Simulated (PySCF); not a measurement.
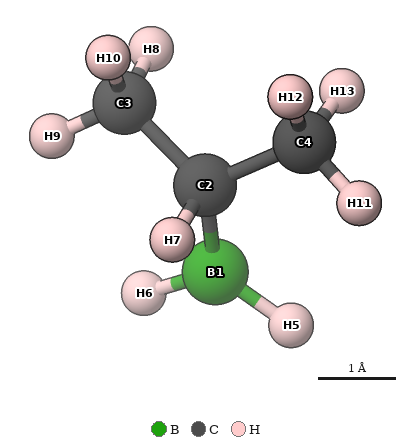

The structure (ball-and-stick view, seen at a tilt; atoms are numbered from 1 in the order of the input).

## What a change does: excited-state calculation on C3H9B

System: C3H9B.
Method of run A: TDDFT PBE0/def2-TZVP, vertical, gas phase, core orbitals frozen in the response (PySCF 2.14.0).

The geometry comes from this level: PBE0-D3(BJ)/def2-SVP. Text and figures count atoms from 1; the logs count them from 0 in places.

### Input file, run A
```
{"job": {"kind": "uv", "xc": "PBE0", "basis": "def2-TZVP"}, "charge": 0, "multiplicity": 1}
B      0.061529     1.207917    -0.466950
C     -0.014848    -0.341704    -0.473837
C     -1.360414    -0.974835    -0.133066
C      1.167573    -1.097591     0.125538
H      1.134753     1.769276    -0.422620
H     -0.938480     1.873177    -0.630602
H      0.098069    -0.380162    -1.595324
H     -1.545144    -0.930420     0.952609
H     -2.193732    -0.455742    -0.629521
H     -1.398815    -2.037538    -0.423647
H      2.129637    -0.669746    -0.192553
H      1.157690    -2.163748    -0.154608
H      1.136010    -1.054252     1.226500
```

The first line tells a small driver script what to run in PySCF; the rest is the geometry in Å.

Command:
```bash
OMP_NUM_THREADS=1 python <driver script> task.json out
```

Hardware: 1 CPU thread, shared host.

### Output (run A)
```
coarse grid: 9928 points
cycle   1  E = -144.3895791762  dE =  2.152e-02  |g| = 3.621e-01  |ddm| = 2.269e+00
cycle   2  E = -144.3802147570  dE =  9.364e-03  |g| = 4.171e-01  |ddm| = 6.113e-01
cycle   3  E = -144.4260963728  dE = -4.588e-02  |g| = 3.455e-02  |ddm| = 3.311e-01
cycle   4  E = -144.4263444937  dE = -2.481e-04  |g| = 1.642e-02  |ddm| = 3.500e-02
cycle   5  E = -144.4264108021  dE = -6.631e-05  |g| = 2.954e-03  |ddm| = 1.134e-02
cycle   6  E = -144.4264126098  dE = -1.808e-06  |g| = 7.933e-04  |ddm| = 2.246e-03
final grid: 93184 points
cycle   7  E = -144.4177822960  dE = -4.995e-05  |g| = 6.949e-03  |ddm| = 5.865e-02
cycle   8  E = -144.4177772992  dE =  4.997e-06  |g| = 8.188e-03  |ddm| = 1.110e-02
cycle   9  E = -144.4177945179  dE = -1.722e-05  |g| = 5.268e-04  |ddm| = 5.664e-03
cycle  10  E = -144.4177945827  dE = -6.479e-08  |g| = 1.681e-04  |ddm| = 4.824e-04
cycle  11  E = -144.4177945891  dE = -6.355e-09  |g| = 4.054e-05  |ddm| = 1.256e-04
cycle  12  E = -144.4177945894  dE = -3.715e-10  |g| = 8.975e-06  |ddm| = 3.647e-05
converged SCF energy = -144.4177945894

Static polarisability (au): isotropic 52.702, principal 44.554 55.665 57.889

Singlet excitations
state   eV       nm        f      main configurations
  1   5.4609    227.0   0.00647   H->L 0.97
  2   5.9157    209.6   0.00118   H-1->L 0.97
  3   7.2363    171.3   0.00171   H-3->L 0.96
  4   7.2704    170.5   0.04608   H-2->L 0.96
  5   8.1124    152.8   0.02755   H->L+1 0.99
  6   8.3425    148.6   0.00129   H-4->L 1.00
  7   8.8391    140.3   0.03625   H-1->L+1 0.98
  8   9.0509    137.0   0.00171   H-6->L 0.97
  9   9.0856    136.5   0.00442   H-5->L 0.83, H->L+2 0.14
 10   9.3221    133.0   0.07869   H->L+2 0.81, H-5->L 0.14

Triplet excitations (Tamm-Dancoff, eV): 4.8266 5.2168 6.7586 7.1111
```

The input of run B differs as follows (lines with − go, lines with + come):
```diff
-"basis": "def2-TZVP"
+"basis": "aug-cc-pVDZ"
```

Predict how the results change.

The total energy of run B is 23.1 kcal/mol higher, which measures the change of settings and not a stability. The LUMO goes from −1.17 to −1.22 eV. The lowest excitation goes from 5.46 to 5.43 eV. The strongest computed line goes from 9.32 to 7.28 eV (the strongest in each run, whichever transition that is). The number of SCF iterations is the same. The basis functions go from 178 to 173.

### Output (run B)
```
coarse grid: 9928 points
cycle   1  E = -144.3381541410  dE =  4.810e-02  |g| = 3.439e-01  |ddm| = 8.382e+00
cycle   2  E = -144.3297413015  dE =  8.413e-03  |g| = 3.947e-01  |ddm| = 1.758e+00
cycle   3  E = -144.3723910780  dE = -4.265e-02  |g| = 3.212e-02  |ddm| = 7.736e-01
cycle   4  E = -144.3726313541  dE = -2.403e-04  |g| = 1.363e-02  |ddm| = 1.083e-01
cycle   5  E = -144.3726791792  dE = -4.783e-05  |g| = 2.679e-03  |ddm| = 3.646e-02
cycle   6  E = -144.3726808073  dE = -1.628e-06  |g| = 6.878e-04  |ddm| = 7.706e-03
final grid: 93184 points
cycle   7  E = -144.3809958818  dE = -2.431e-05  |g| = 7.083e-03  |ddm| = 1.863e-01
cycle   8  E = -144.3809900372  dE =  5.845e-06  |g| = 8.547e-03  |ddm| = 3.411e-02
cycle   9  E = -144.3810097332  dE = -1.970e-05  |g| = 4.800e-04  |ddm| = 1.661e-02
cycle  10  E = -144.3810097940  dE = -6.075e-08  |g| = 1.103e-04  |ddm| = 1.528e-03
cycle  11  E = -144.3810097968  dE = -2.761e-09  |g| = 3.373e-05  |ddm| = 3.498e-04
cycle  12  E = -144.3810097970  dE = -2.901e-10  |g| = 7.145e-06  |ddm| = 1.115e-04
converged SCF energy = -144.3810097970

Static polarisability (au): isotropic 55.050, principal 46.918 58.231 60.001

Singlet excitations
state   eV       nm        f      main configurations
  1   5.4294    228.4   0.00644   H->L 0.96
  2   5.8823    210.8   0.00141   H-1->L 0.96
  3   7.1896    172.4   0.00282   H-3->L 0.91
  4   7.1967    172.3   0.01088   H-2->L 0.69, H->L+1 0.23
  5   7.2757    170.4   0.06984   H->L+1 0.73, H-2->L 0.23
  6   7.9250    156.4   0.03723   H->L+3 0.97
  7   7.9469    156.0   0.00217   H->L+2 0.79, H-1->L+1 0.19
  8   7.9681    155.6   0.05342   H-1->L+1 0.77, H->L+2 0.20
  9   8.1189    152.7   0.00256   H->L+4 0.98
 10   8.2845    149.7   0.00114   H-4->L 0.99

Triplet excitations (Tamm-Dancoff, eV): 4.8038 5.1877 6.7220 7.0669
```

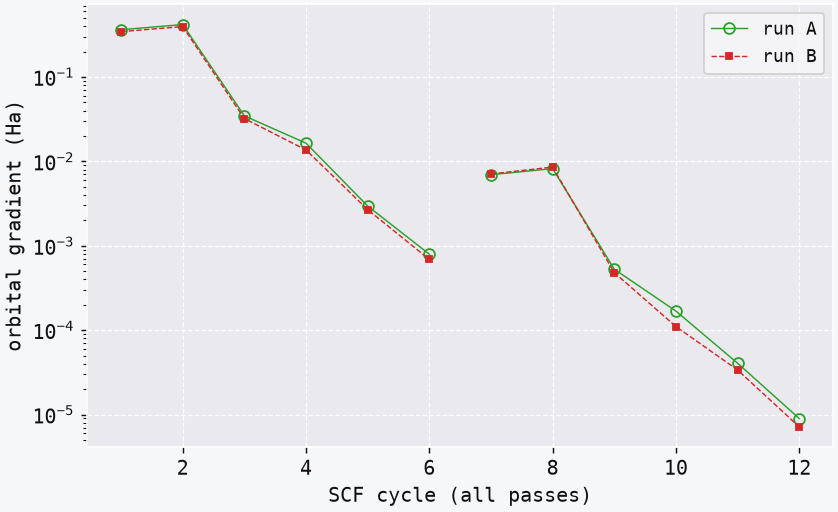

Convergence of the two runs: orbital gradient against the SCF cycle. A break in a curve parts two SCF passes (coarse and final grid). Run A takes 12 cycles in all, and run B takes 12.

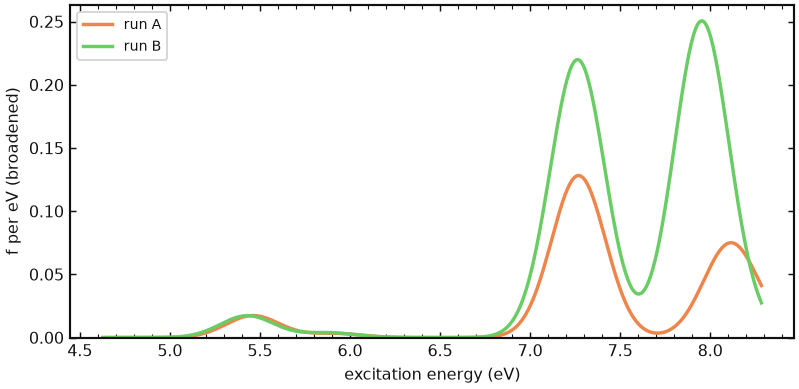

Absorption of the two runs from their computed states, each broadened by a Gaussian of 0.35 eV full width; the range ends where the shorter list of states ends.

### The two runs side by side

```tsv
quantity	run A	run B
outcome	converged	converged
total energy (hartree)	−144.417795	−144.381010
HOMO (eV)	−8.30	−8.29
LUMO (eV)	−1.17	−1.22
dipole moment (D)	0.70	0.69
lowest excitation (eV)	5.46	5.43
SCF iterations	12	12
strongest computed line (eV)	9.32	7.28
basis functions	178	173
wall time (shared host)	29 s	29 s
```

Hardware used for the timed runs behind this: one thread of Arm Neoverse N1. The machines were shared with other jobs.
